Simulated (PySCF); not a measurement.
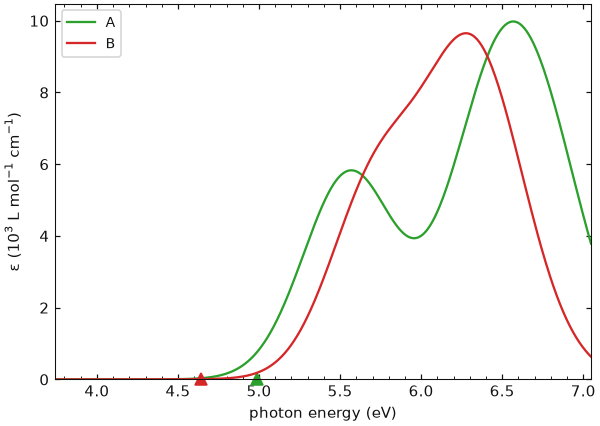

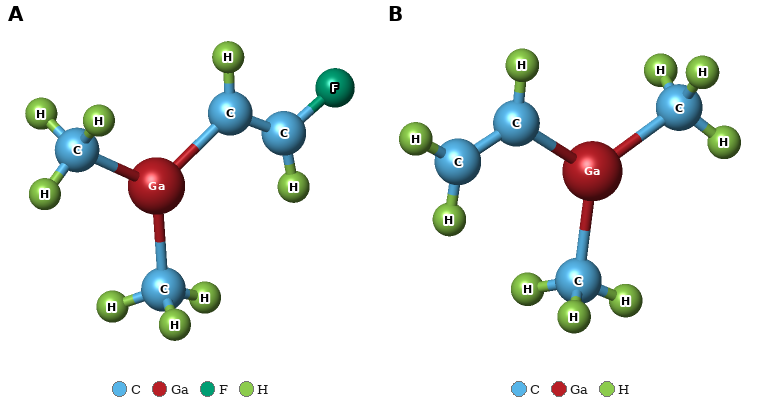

Related molecules: A is C₄H₈FGa, SMILES [CH3][Ga]([CH3])/[CH]=C/F, singlet; B is C₄H₉Ga, SMILES C=[CH][Ga]([CH3])[CH3], singlet. Vertical TDDFT absorption, B3LYP/def2-SVPD with PySCF 2.14.0, at a GFN2-xTB geometry (no frequency check); Gaussians of 1/e half-width 0.40 eV, triangles mark S1, and the range ends where the computed states of one molecule run out.

How does the lowest singlet move?

Answer. A: 4.98 eV (f = 0.000, mainly HOMO−1 → LUMO (95 %)); B: 4.64 eV (f = 0.000, mainly HOMO → LUMO (99 %)). From A to B it shifts 0.35 eV to the red; the leading orbital pair differs.

And the brightest state of each within the range drawn?

Answer. A: S3 at 5.56 eV, f = 0.14; B: S3 at 5.72 eV, f = 0.13.

Limits of at least one run: core orbitals are frozen in the response; one conformer of a flexible molecule; the tight-binding geometry is rougher than a DFT one and adds to the error.

Run times: of two timed runs behind this (TDDFT B3LYP/def2-SVPD; inputs of 14 atoms), the shorter took 60 s of wall time and the longer 76 s, on one thread of Intel Xeon at 2.5 GHz. The hosts were shared with other jobs, which can slow a run.
